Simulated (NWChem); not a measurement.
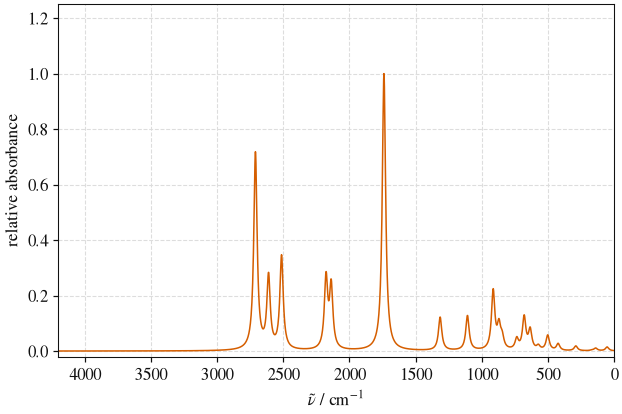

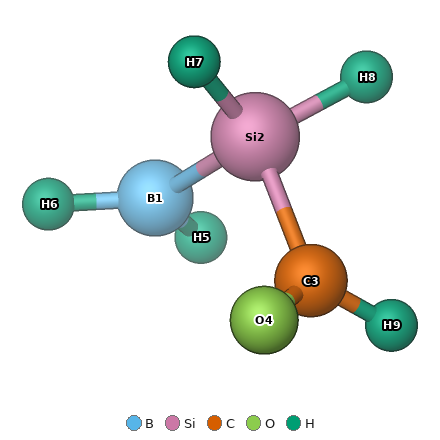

Infrared spectrum of CH₅BOSi, SMILES B[SiH2]C=O. Unscaled harmonic wavenumbers and double-harmonic intensities, BP86/def2-SVP with NWChem 7.3.0, at a geometry relaxed at this level, isolated molecule. Lorentzian lines of 30 cm⁻¹ full width. Close modes add up in the curve.

Which lines are the most intense?

Answer. 1739.5 cm⁻¹ (279.0 km/mol), 2710.1 cm⁻¹ (198.2 km/mol) and 2512.9 cm⁻¹ (93.9 km/mol).

List the modes.

Answer.
| cm⁻¹ | km/mol |
| --- | --- |
| 53.7 | 3.9 |
| 140.1 | 2.6 |
| 168.4 | 0.5 |
| 290.1 | 4.8 |
| 423.8 | 6.8 |
| 502.6 | 15.1 |
| 573.3 | 4.1 |
| 635.2 | 19.9 |
| 680.5 | 33.0 |
| 736.3 | 10.7 |
| 846.4 | 10.9 |
| 870.8 | 22.8 |
| 914.5 | 59.2 |
| 1108.8 | 34.9 |
| 1315.1 | 33.5 |
| 1739.5 | 279.0 |
| 2137.9 | 62.5 |
| 2176.9 | 71.2 |
| 2512.9 | 93.9 |
| 2611.2 | 72.4 |
| 2710.1 | 198.2 |

Known limits of this run: double-zeta basis; one conformer of a flexible molecule.

Cost: the NWChem run behind this (9 atoms in its input) took 14 min of wall time on one thread of Intel Xeon Platinum 8259CL (Skylake/Cascade Lake). Launch command: `nwchem ch5bosi.nw > ch5bosi.out`. The host was shared with other jobs.
